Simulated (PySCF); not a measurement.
NMR shielding calculation, with input and output: C2H9ClF2O4Si4

System: C2H9ClF2O4Si4.
Method: GIAO PBE0/pcSseg-1 NMR shielding, non-relativistic, gas phase (PySCF 2.14.0).

The geometry comes from this level: GFN2-xTB. Figures and captions count atoms from 1; the log counts them from 0 in places.

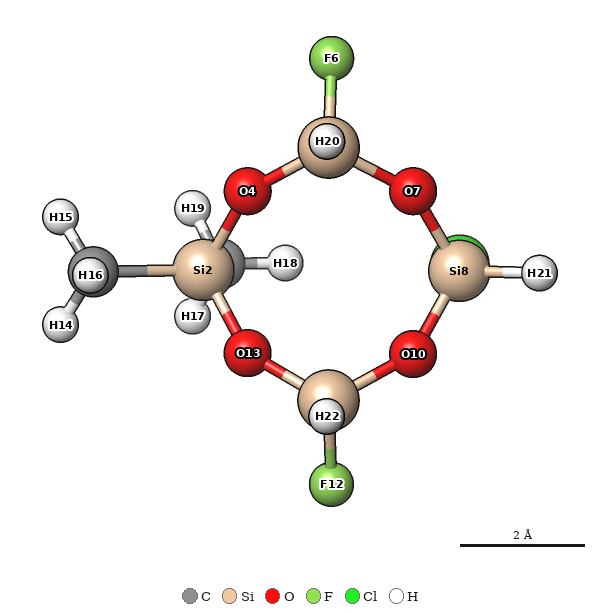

Figure 1. The structure as given in the input (ball-and-stick view, seen on its broad side; atoms are numbered from 1 in the order of the input). Bond lengths as drawn: Cl–Si 1.98 Å, C–H 1.08 to 1.09 Å, C–Si 1.89 Å, F–Si 1.60 Å, H–Si 1.44 Å and O–Si 1.60 to 1.64 Å.

**Input**
```
{"job": {"xc": "PBE0", "basis": "pcSseg-1", "kind": "nmr", "pop": true}, "charge": 0, "multiplicity": 1}
C     -2.393657    -1.099683     1.539025
Si    -1.071880    -0.591497     0.286113
C     -1.302333    -1.179457    -1.499464
O     -0.999834     1.046679     0.329698
Si    -0.173724     2.399888     0.135246
F     -1.041614     3.310839    -0.848544
O      1.229136     2.199345    -0.631938
Si     2.400345     1.208939    -1.133838
Cl     1.931713     0.478528    -2.909115
O      2.595187    -0.002582    -0.085520
Si     1.946643    -1.022266     0.980596
F      2.528119    -2.452405     0.571046
O      0.357482    -1.142785     0.872677
H     -2.463481    -2.179397     1.612641
H     -3.368776    -0.724644     1.248218
H     -2.173688    -0.714175     2.530329
H     -1.325296    -2.263912    -1.557308
H     -0.491764    -0.835379    -2.137993
H     -2.231180    -0.806999    -1.921855
H      0.055919     3.066631     1.390907
H      3.622141     1.978338    -1.082050
H      2.360131    -0.654621     2.310280
```

The first line tells a small driver script what to run in PySCF; the rest is the geometry in Å.

Run on 1 CPU thread, shared host.

Run as:
```bash
OMP_NUM_THREADS=1 python <driver script> task.json out
```

**Output**
```
coarse grid: 22392 points
cycle   1  E = -2199.1033981966  dE =  2.129e+00  |g| = 1.553e+00  |ddm| = 4.676e+00
cycle   2  E = -2198.7220608451  dE =  3.813e-01  |g| = 2.154e+00  |ddm| = 2.378e+00
cycle   3  E = -2199.5062563077  dE = -7.842e-01  |g| = 1.298e-01  |ddm| = 1.507e+00
cycle   4  E = -2199.5093536918  dE = -3.097e-03  |g| = 5.531e-02  |ddm| = 1.541e-01
cycle   5  E = -2199.5099728347  dE = -6.191e-04  |g| = 1.475e-02  |ddm| = 4.480e-02
cycle   6  E = -2199.5100026578  dE = -2.982e-05  |g| = 3.733e-03  |ddm| = 1.071e-02
cycle   7  E = -2199.5100048805  dE = -2.223e-06  |g| = 6.945e-04  |ddm| = 2.894e-03
final grid: 198256 points
cycle   8  E = -2199.6336719405  dE = -3.574e-05  |g| = 1.461e-02  |ddm| = 2.375e-02
cycle   9  E = -2199.6336332927  dE =  3.865e-05  |g| = 2.066e-02  |ddm| = 2.110e-02
cycle  10  E = -2199.6337093674  dE = -7.607e-05  |g| = 1.276e-03  |ddm| = 1.298e-02
cycle  11  E = -2199.6337096599  dE = -2.925e-07  |g| = 3.064e-04  |ddm| = 1.037e-03
cycle  12  E = -2199.6337096762  dE = -1.637e-08  |g| = 7.797e-05  |ddm| = 2.278e-04
cycle  13  E = -2199.6337096770  dE = -7.644e-10  |g| = 2.631e-05  |ddm| = 6.132e-05
```

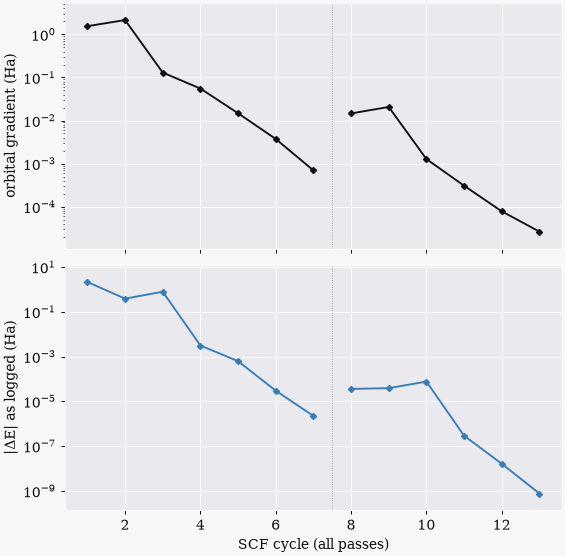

Figure 2. Convergence of the self-consistent field: orbital gradient and size of the energy change against the SCF cycle. The dotted line marks the change from a coarse to the final integration grid. The first 7 cycles use a coarse grid, the final grid takes over at cycle 8, and the field converges after 13 cycles in all.

```
converged SCF energy = -2199.6337096770

GIAO shielding tensors (ppm)
atom      isotropic    diamagn.    paramagn.     s11        s22        s33       span
  0 C      184.784     256.188     -71.404    178.616    178.834    196.901     18.285
  1 Si     361.239     884.965    -523.727    326.278    336.183    421.255     94.977
  2 C      184.143     260.266     -76.123    178.002    179.972    194.454     16.452
  3 O      218.204     405.761    -187.558    163.923    221.849    268.839    104.916
  4 Si     427.296     883.017    -455.721    415.320    428.148    438.419     23.099
  5 F      314.741     467.890    -153.149    268.127    280.824    395.272    127.145
  6 O      210.049     404.770    -194.721    160.272    202.423    267.451    107.179
  7 Si     405.061     882.242    -477.181    394.588    394.698    425.897     31.309
  8 Cl     866.955    1151.575    -284.620    786.837    798.201   1015.827    228.990
  9 O      210.011     404.776    -194.765    160.172    202.447    267.413    107.242
 10 Si     427.297     883.031    -455.734    415.326    428.136    438.429     23.103
 11 F      314.722     467.919    -153.197    268.176    280.703    395.289    127.113
 12 O      218.141     405.778    -187.638    163.742    221.943    268.737    104.995
 13 H       31.557      30.280       1.276     27.114     28.987     38.569     11.455
 14 H       31.556      30.271       1.285     27.118     28.981     38.569     11.451
 15 H       31.277      31.907      -0.630     26.777     29.300     37.753     10.976
 16 H       31.315      32.402      -1.087     27.570     28.009     38.367     10.797
 17 H       30.640      37.398      -6.757     24.316     28.839     38.766     14.450
 18 H       31.315      32.389      -1.074     27.564     27.999     38.382     10.818
 19 H       27.320      30.993      -3.673     23.629     24.078     34.251     10.622
 20 H       26.824      26.492       0.331     22.878     23.291     34.301     11.423
 21 H       27.320      30.991      -3.671     23.621     24.082     34.256     10.635
```

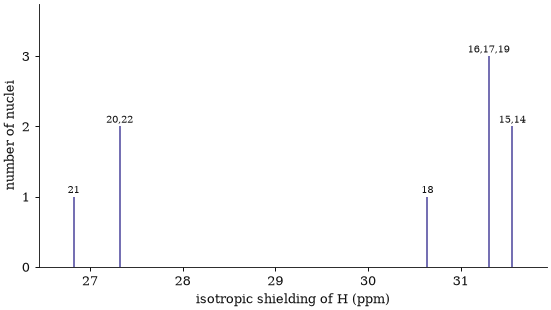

Figure 3. Isotropic shieldings of the hydrogen nuclei in this fixed geometry, labelled by atom number; shielding grows to the right, so chemical shift grows to the left. The least shielded is H21 (26.8 ppm), the most shielded H14 (31.6 ppm).

**Summary**

- outcome: converged
- total energy: −2199.633710 hartree
- HOMO: −8.70 eV
- LUMO: 0.73 eV
- dipole moment: 1.70 D
- isotropic shielding, C: 184.1 to 184.8 ppm
- isotropic shielding, Si: 361.2 to 427.3 ppm
- isotropic shielding, O: 210.0 to 218.2 ppm
- isotropic shielding, F: 314.7 ppm
- isotropic shielding, Cl: 867.0 ppm
- wall time: 86 s
- peak memory: 1.7 GiB

Hardware: one thread of Intel Xeon 6975P-C. The machine was shared with other jobs.
